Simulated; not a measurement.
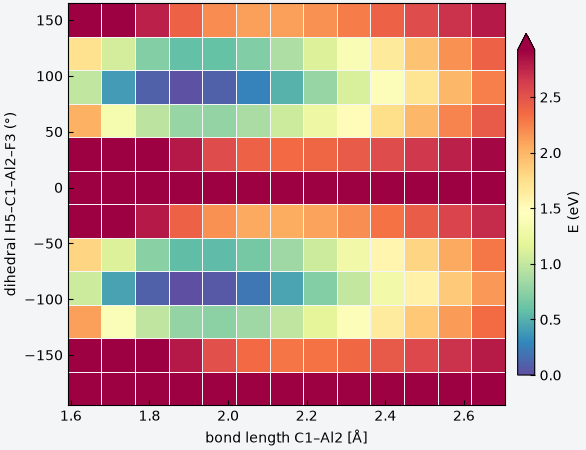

Energy landscape of CH₂AlF₂, SMILES [CH2+][Al]([F])[F], charge +1. The first coordinate is: bond length C1–Al2; the second: dihedral H5–C1–Al2–F3. Nothing is relaxed (all other coordinates rigid). The grid has 13 × 12 points. Points are written as (first, second). Energies are in eV, from the lowest grid point. Energies and slopes of some neighbouring points disagree (a jump in structure or state, or too coarse a mesh). Computed with an electronic-structure code, RKS PBE-D4/def2-TZVP.

Drawn: one coloured cell a grid point, one colour for all values above the top of the scale. 

**What does the map say about the system?**

The lowest grid point is at (1.891 Å, −90°). Some other grid points that lie below all their computed neighbours, which need not make them true minima: (1.891 Å, 90°) (0.022 eV higher). The highest grid point, (1.635 Å, −180°), lies 7.86 eV above the lowest.

Each point was launched as `dft run input.yaml --threads 1 --pin off --max-ram 2560MiB --backend cpu --events-out ev --progress --plain --runs-dir out`. Time for the 156 points that were run: 7.9 min on 1 thread of Arm Neoverse V2, with other jobs on the host.
